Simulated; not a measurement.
## Electronic structure of CH5BNO (SMILES B[NH+]=CO) (charge +1) in real space

```xyz
9

B    -0.0843    1.0018   -0.8892
N     0.5219   -0.2742   -0.4436
C     0.1725   -0.8874    0.6485
O     0.6496   -1.9711    1.0789
H     0.3201    1.4610   -1.9026
H    -0.9286    1.4631   -0.1937
H     1.2422   -0.6922   -1.0124
H    -0.6003   -0.4541    1.2741
H     1.3345   -2.3952    0.5645
```

Method: RHF/def2-SVP.

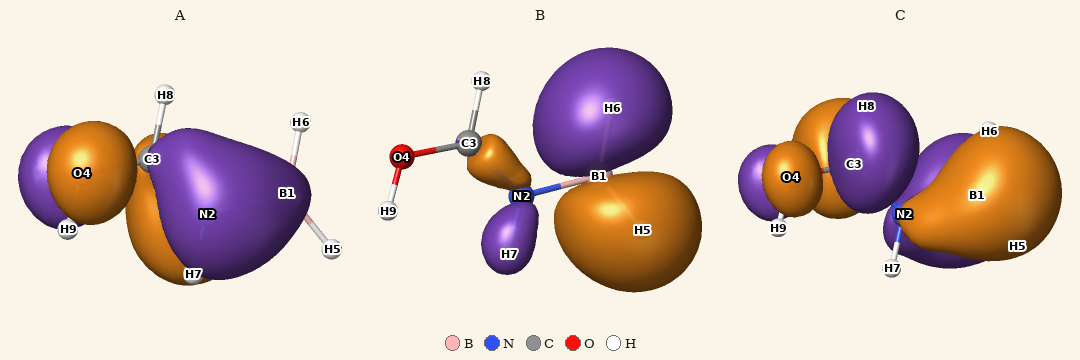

Figure 1. Three frontier orbitals at ±0.1 Å⁻³ᐟ² (orange and purple are the two phases), in no order.

### Which picture is the HOMO−1, the HOMO and the LUMO?

A is the HOMO−1 (−19.75 eV). It lies mainly on N2 (about 50 %), O4 (about 25 %) and C3 (about 10 %); it changes sign across the molecular plane (π type); π-antibonding (a node) across C3–O4. B is the HOMO (−19.08 eV). Its weight (Hirshfeld) is mainly on B1 (about 40 %), H5 (about 25 %) and H6 (about 25 %); it is symmetric in the molecular plane (an in-plane orbital: σ, lone-pair or in-plane π type). C is the LUMO (−3.50 eV). By Hirshfeld shares it lies mainly on B1 (about 35 %), C3 (about 30 %), O4 (about 10 %) and N2 (about 10 %); it changes sign across the molecular plane (π type); π-antibonding (a node) across N2–C3 and C3–O4.

### What is the HOMO–LUMO gap?

15.58 eV between the orbital energies.

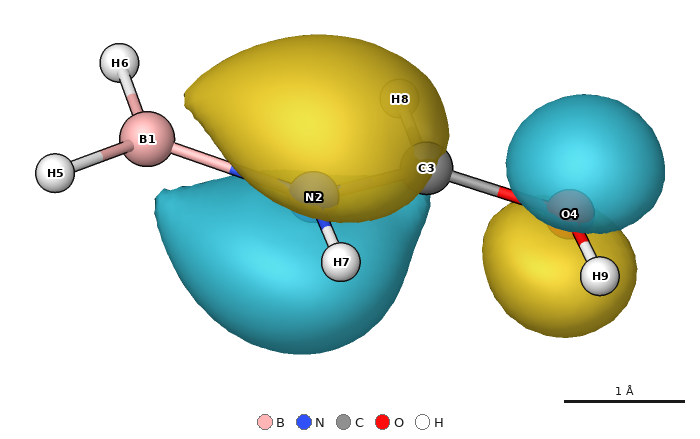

Figure 2. The HOMO−1 at ±0.15 Å⁻³ᐟ² (yellow and cyan are the two phases), seen at an oblique angle.

### Describe this orbital and give its energy.

By Hirshfeld shares it lies mainly on N2 (about 50 %), O4 (about 25 %) and C3 (about 10 %); it changes sign across the molecular plane (π type); π-antibonding (a node) across C3–O4. Its energy is −19.75 eV.

The run behind this (9 atoms in its input) took 18 s of wall time on one thread (processor not recorded). The command was `dft run input.yaml --threads 1 --pin off --max-ram 2048MiB --backend cpu --events-out ev --progress --plain --runs-dir out`. The program was a development build.
